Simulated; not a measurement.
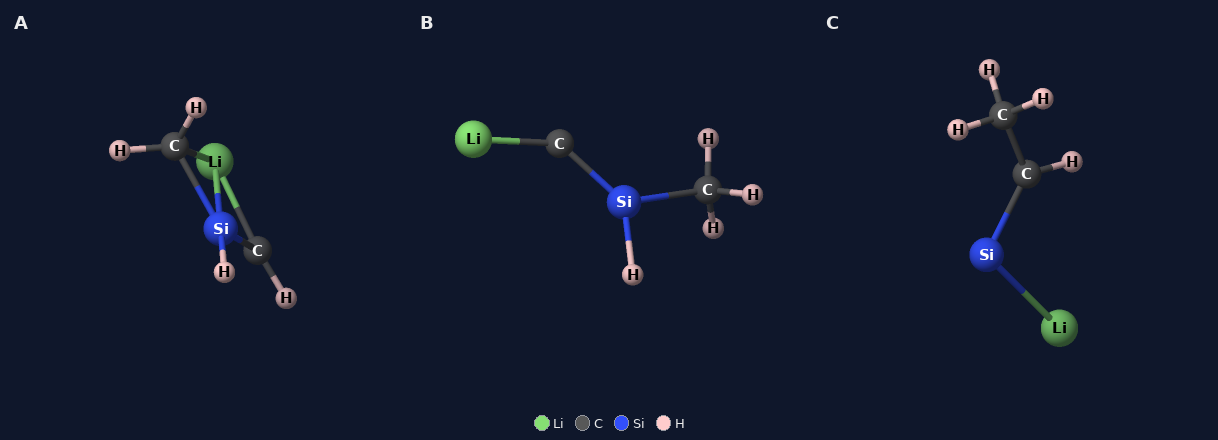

3 stationary structures of one formula. Charge −1, singlet. Geometries: PBE0-D4/def2-TZVPD. Electronic energies: RHF-CCSD(T) (frozen core)/def2-TZVPPD, without zero-point energy. No frequency run is at hand to confirm each as a minimum. Each is one conformer, not always the lowest.

> Which structure is the most stable?

C is lowest (Cs); A lies 18.0 kJ/mol above it (Cs), B lies 152.1 kJ/mol above it (Cs).

Timing: 3 timed runs behind this (CCSD(T)/def2-TZVPPD; inputs of 8 atoms) took 64 s to 2 min of wall time each, on 2 threads of Arm Neoverse V2. The hosts were shared, so the times are rough. The program was a development build.
